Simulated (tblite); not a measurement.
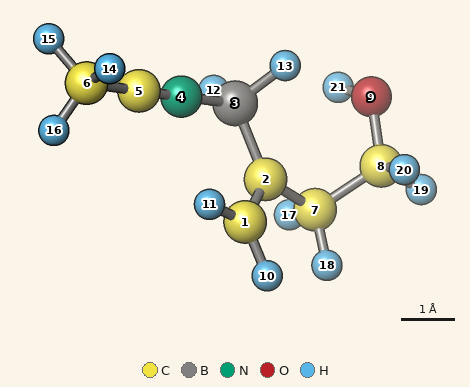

*The structure as given in the input (ball-and-stick view, seen at a tilt; atoms are numbered from 1 in the order of the input).*

Run report: C$_{6}$H$_{12}$BNO, geometry relaxation (part 1 of 2)

System: C$_{6}$H$_{12}$BNO, SMILES C=C([BH2-][N+]#CC)CCO.
Method: GFN2-xTB geometry optimisation, gas phase (tblite 0.8.0).

It belongs to a series of runs on one base structure; here: H on C replaced by CH2OH.

The input
```
{"job": {"kind": "relax", "xc": "GFN2-xTB", "basis": "xTB"}, "charge": 0, "multiplicity": 1}
C      0.091100    -0.929400    -1.282500
C     -0.632800    -0.493000    -0.229300
B      0.075200     0.342800     0.879600
N      1.535700     0.369100     0.555100
C      2.665100     0.384800     0.332300
C      4.096500     0.433800     0.021900
C     -2.071700    -0.883400    -0.194300
C     -2.912100     0.370200    -0.168900
O     -2.693300     1.187200     0.908800
H     -0.439300    -1.529100    -2.047200
H      1.137400    -0.694100    -1.390100
H     -0.167400    -0.073100     1.951400
H     -0.384800     1.465200     0.750800
H      4.368400     1.241700    -0.697200
H      4.697600     0.658900     0.957700
H      4.435900    -0.555900    -0.301700
H     -2.270600    -1.573700     0.645400
H     -2.281200    -1.487400    -1.123700
H     -4.008100     0.110700    -0.212300
H     -2.683600     0.921500    -1.121700
H     -2.566900     0.750000     1.765300
```

The first line tells a small driver script what to run in tblite; the rest is the geometry in Å.

Launched with:
```bash
OMP_NUM_THREADS=1 python <driver script> task.json out
```

What the program printed
```
step      E/eV     max force
  0    -737.29897    2.825
  1    -737.50491    2.127
  2    -737.57331    3.222
  3    -737.64458    1.531
  4    -737.72368    1.161
  5    -737.79466    0.695
  6    -737.83714    0.486
  7    -737.85634    0.297
  8    -737.87222    0.263
  9    -737.88282    0.218
 10    -737.89093    0.248
 11    -737.89732    0.248
 12    -737.90336    0.215
 13    -737.90893    0.167
 14    -737.91371    0.162
 15    -737.91729    0.128
 16    -737.92035    0.132
 17    -737.92338    0.138
 18    -737.92602    0.149
 19    -737.92796    0.113
 20    -737.92940    0.092
 21    -737.93065    0.086
 22    -737.93173    0.076
 23    -737.93242    0.052
 24    -737.93277    0.037
 25    -737.93302    0.034
 26    -737.93328    0.038
 27    -737.93353    0.037
 28    -737.93377    0.041
 29    -737.93401    0.041
 30    -737.93431    0.052
 31    -737.93474    0.053
 32    -737.93536    0.079
 33    -737.93616    0.094
 34    -737.93705    0.080
 35    -737.93790    0.069
 36    -737.93870    0.069
 37    -737.93956    0.105
 38    -737.94060    0.125
 39    -737.94186    0.103
 40    -737.94319    0.103
 41    -737.94440    0.122
 42    -737.92975    1.036
 43    -737.94602    0.112
 44    -737.94707    0.102
 45    -737.90653    1.766
 46    -737.94969    0.121
 47    -737.95158    0.125
 48    -737.91491    1.759
 49    -737.95431    0.141
 50    -737.95668    0.136
 51    -737.91322    1.853
 52    -737.95946    0.142
 53    -737.96169    0.161
 54    -737.91260    1.921
 55    -737.96457    0.184
 56    -737.96668    0.219
 57    -737.95160    1.363
 58    -737.97085    0.263
 59    -737.97309    0.306
 60    -737.97499    0.816
 61    -737.97967    0.379
 62    -737.98254    0.301
 63    -737.99526    0.156
 64    -737.99858    0.132
 65    -738.00172    0.201
 66    -738.00470    0.162
 67    -738.01085    0.181
 68    -738.01796    0.179
 69    -738.02358    0.150
 70    -738.02588    0.136
 71    -738.02790    0.112
 72    -738.02961    0.213
 73    -738.03133    0.154
 74    -738.03249    0.105
 75    -738.03297    0.047
 76    -738.03339    0.043
 77    -738.03383    0.053
 78    -738.03417    0.031
 79    -738.03434    0.027
 80    -738.03444    0.024
 81    -738.03455    0.025
 82    -738.03469    0.022
 83    -738.03483    0.023
 84    -738.03493    0.029
 85    -738.03503    0.036
 86    -738.03512    0.036
 87    -738.03521    0.034
 88    -738.03526    0.026
 89    -738.03530    0.019
 90    -738.03536    0.016
 91    -738.03544    0.016
 92    -738.03554    0.017
 93    -738.03562    0.017
 94    -738.03570    0.017
 95    -738.03578    0.020
 96    -738.03586    0.017
 97    -738.03595    0.017
 98    -738.03600    0.021
 99    -738.03605    0.026
100    -738.03611    0.029
101    -738.03620    0.034
102    -738.03633    0.041
103    -738.03648    0.046
104    -738.03664    0.048
105    -738.03683    0.043
106    -738.03708    0.048
107    -738.03740    0.061
108    -738.03773    0.069
109    -738.03784    0.240
110    -738.03826    0.046
111    -738.03852    0.075
112    -738.03890    0.083
113    -738.03910    0.043
114    -738.03930    0.032
115    -738.03947    0.049
116    -738.03967    0.051
117    -738.03988    0.031
118    -738.04012    0.032
119    -738.04036    0.045
120    -738.04059    0.049
121    -738.04078    0.035
122    -738.04090    0.027
123    -738.04099    0.023
124    -738.04106    0.021
125    -738.04113    0.022
126    -738.04120    0.026
127    -738.04128    0.024
128    -738.04138    0.024
129    -738.04148    0.027
130    -738.04157    0.023
131    -738.04165    0.019
132    -738.04172    0.019
133    -738.04178    0.018
134    -738.04184    0.018
135    -738.04191    0.019
136    -738.04199    0.018
137    -738.04208    0.020
138    -738.04217    0.020
139    -738.04224    0.024
140    -738.04230    0.021
141    -738.04234    0.014
142    -738.04239    0.018
143    -738.04244    0.019
144    -738.04248    0.019
145    -738.04253    0.019
146    -738.04257    0.019
147    -738.04262    0.022
148    -738.04267    0.017
149    -738.04271    0.016
150    -738.04275    0.015
151    -738.04278    0.016
152    -738.04283    0.024
153    -738.04289    0.021
154    -738.04296    0.017
155    -738.04302    0.019
156    -738.04309    0.023
157    -738.04316    0.028
158    -738.04324    0.021
159    -738.04332    0.020
160    -738.04341    0.017
161    -738.04348    0.025
162    -738.04358    0.026
163    -738.04370    0.022
164    -738.04384    0.025
165    -738.04396    0.024
166    -738.04405    0.042
167    -738.04411    0.022
168    -738.04416    0.022
169    -738.04422    0.017
170    -738.04426    0.019
171    -738.04431    0.021
172    -738.04436    0.016
173    -738.04442    0.019
174    -738.04447    0.020
175    -738.04452    0.019
176    -738.04457    0.015
177    -738.04462    0.015
178    -738.04467    0.023
179    -738.04471    0.021
180    -738.04475    0.013
181    -738.04477    0.010
```

Trajectory as extended XYZ (Å, eV, eV/Å), 10 of the 182 frames kept, from step=0 to step=181
```
21
Properties=species:S:1:pos:R:3:forces:R:3 step=0 energy=-737.29897
C     0.0911   -0.9294   -1.2825   -1.4870  -0.1430   0.2970
C    -0.6328   -0.4930   -0.2293    1.3560  -1.5300  -1.9500
B     0.0752    0.3428    0.8796   -0.0360   1.2660   0.0840
N     1.5357    0.3691    0.5551   -0.3230   0.1840   0.7200
C     2.6651    0.3848    0.3323    1.0010   0.3030  -0.2000
C     4.0965    0.4338    0.0219    0.0920   0.4200   1.0230
C    -2.0717   -0.8834   -0.1943    0.1090  -1.1110  -0.4890
C    -2.9121    0.3702   -0.1689   -1.1690  -0.6090  -1.0630
O    -2.6933    1.1872    0.9088    0.0040   1.4410   0.8070
H    -0.4393   -1.5291   -2.0472    0.8260   0.3890   0.2220
H     1.1374   -0.6941   -1.3901   -0.2290  -0.2560  -0.3730
H    -0.1674   -0.0731    1.9514    0.4920  -0.1590   0.4390
H    -0.3848    1.4652    0.7508    0.8210  -0.1620   0.1990
H     4.3684    1.2417   -0.6972   -0.4960  -0.7530   0.3190
H     4.6976    0.6589    0.9577   -0.8470  -0.1750  -0.7610
H     4.4359   -0.5559   -0.3017   -0.1600   0.2800  -0.2490
H    -2.2706   -1.5737    0.6454   -0.0500   0.4740   0.0190
H    -2.2812   -1.4874   -1.1237   -0.1270   0.5950   0.7040
H    -4.0081    0.1107   -0.2123    0.4440  -0.0320  -0.0560
H    -2.6836    0.9215   -1.1217   -0.1310  -0.0250   0.9070
H    -2.5669    0.7500    1.7653   -0.0910  -0.3960  -0.5990
21
Properties=species:S:1:pos:R:3:forces:R:3 step=20 energy=-737.92940
C     0.0969   -0.9798   -1.3810   -0.0280  -0.0040  -0.0250
C    -0.5575   -0.5187   -0.3248    0.0000   0.0120   0.0410
B     0.0942    0.3619    0.8666    0.0880   0.0190   0.0200
N     1.5453    0.3799    0.6623    0.0190   0.0580   0.0370
C     2.6631    0.4045    0.3959    0.0000  -0.0350   0.0240
C     4.0578    0.4336    0.0786   -0.0030   0.0110  -0.0090
C    -2.0238   -0.8426   -0.1836    0.0050   0.0100  -0.0180
C    -2.9512    0.3776   -0.1953   -0.0070  -0.0010   0.0270
O    -2.8350    1.2184    0.9272   -0.0330   0.0280   0.0330
H    -0.3875   -1.5690   -2.1478    0.0080  -0.0030  -0.0250
H     1.1500   -0.7996   -1.5411   -0.0290   0.0060  -0.0090
H    -0.0701   -0.1157    1.9515   -0.0280  -0.0200  -0.0490
H    -0.2273    1.5068    0.8091   -0.0080  -0.0020   0.0160
H     4.2423    1.1983   -0.6754    0.0230   0.0230  -0.0170
H     4.6408    0.6632    0.9712   -0.0140  -0.0210  -0.0130
H     4.3625   -0.5361   -0.3154    0.0270  -0.0080   0.0170
H    -2.1789   -1.3849    0.7576   -0.0210   0.0250  -0.0460
H    -2.3342   -1.4916   -1.0085   -0.0230  -0.0380   0.0430
H    -3.9924    0.0137   -0.2609    0.0330   0.0280  -0.0440
H    -2.7479    1.0106   -1.0661   -0.0100  -0.0880   0.0090
H    -2.5559    0.6864    1.6797    0.0050  -0.0010  -0.0120
21
Properties=species:S:1:pos:R:3:forces:R:3 step=40 energy=-737.94319
C     0.0203   -0.9001   -1.4260    0.0090  -0.0020   0.0540
C    -0.5769   -0.5096   -0.3082    0.0150   0.0310   0.0070
B     0.1238    0.3379    0.8831    0.0000   0.0340   0.0410
N     1.5721    0.3803    0.6411   -0.0700   0.0050   0.0310
C     2.6939    0.3912    0.3919   -0.0400   0.0030   0.0040
C     4.0922    0.4234    0.0929   -0.0290  -0.0010  -0.0030
C    -2.0296   -0.8660   -0.1020    0.0040  -0.0050  -0.0150
C    -2.9639    0.3434   -0.2381   -0.0100  -0.0370  -0.0090
O    -3.0012    1.1943    0.8888    0.0520  -0.0870   0.0200
H    -0.4830   -1.4965   -2.1767    0.0140   0.0760  -0.0050
H     1.0487   -0.6511   -1.6456   -0.0240  -0.0500  -0.0170
H    -0.0004   -0.2029    1.9468    0.0030   0.0250  -0.0530
H    -0.2210    1.4826    0.9059    0.0280  -0.0830  -0.0190
H     4.2848    1.1867   -0.6604    0.0270   0.0160  -0.0160
H     4.6592    0.6556    0.9940    0.0060   0.0010   0.0070
H     4.4069   -0.5470   -0.2900    0.0210  -0.0180  -0.0060
H    -2.1686   -1.3163    0.8870   -0.0240   0.0500  -0.0120
H    -2.3333   -1.6055   -0.8493   -0.0080   0.0110  -0.0020
H    -3.9882   -0.0152   -0.4197   -0.0120  -0.0200   0.0180
H    -2.6639    0.9459   -1.1054    0.0180  -0.0110   0.0350
H    -2.4808    0.7860    1.5893    0.0200   0.0620  -0.0600
21
Properties=species:S:1:pos:R:3:forces:R:3 step=60 energy=-737.97499
C    -0.0638   -0.7912   -1.4487   -0.0640   0.0280   0.0070
C    -0.5957   -0.5173   -0.2642    0.0770  -0.0570  -0.1350
B     0.1403    0.2880    0.9253    0.1410   0.0210   0.0340
N     1.5804    0.3683    0.6307   -0.0080  -0.0330  -0.0040
C     2.6987    0.3891    0.3660    0.0240  -0.0030  -0.0020
C     4.1062    0.4142    0.1020   -0.0170  -0.0030   0.0380
C    -2.0334   -0.9122   -0.0262   -0.0050  -0.0170  -0.0080
C    -2.9716    0.2704   -0.2853   -0.0160   0.0540   0.0180
O    -3.1374    1.0745    0.8602    0.6530  -0.0980   0.4070
H    -0.6306   -1.2805   -2.2283    0.0150  -0.0940  -0.0040
H     0.9459   -0.5281   -1.7245    0.0140   0.0490   0.0560
H     0.0817   -0.2798    1.9754   -0.0390   0.0220   0.0050
H    -0.2129    1.4290    0.9815   -0.0320  -0.0050   0.0360
H     4.3473    1.1695   -0.6477   -0.0630  -0.0200   0.0340
H     4.6362    0.6451    1.0279    0.0130   0.0070  -0.0380
H     4.4321   -0.5624   -0.2583   -0.0240   0.0080  -0.0040
H    -2.1938   -1.2251    1.0068    0.0730  -0.1360   0.0260
H    -2.3043   -1.7388   -0.6858   -0.0180  -0.0090  -0.0270
H    -3.9727   -0.0809   -0.5584    0.0270   0.0370  -0.0090
H    -2.5660    0.8696   -1.1154   -0.0930   0.0340   0.0020
H    -2.2955    1.0157    1.3665   -0.6570   0.2150  -0.4330
```

Cost: the GFN2-xTB geometry optimisation behind this (21 atoms in its input) took 3 s of wall time on one thread of Intel Xeon at 2.7 GHz, with a peak memory of 0.18 GiB. The host was shared, so the time is rough.
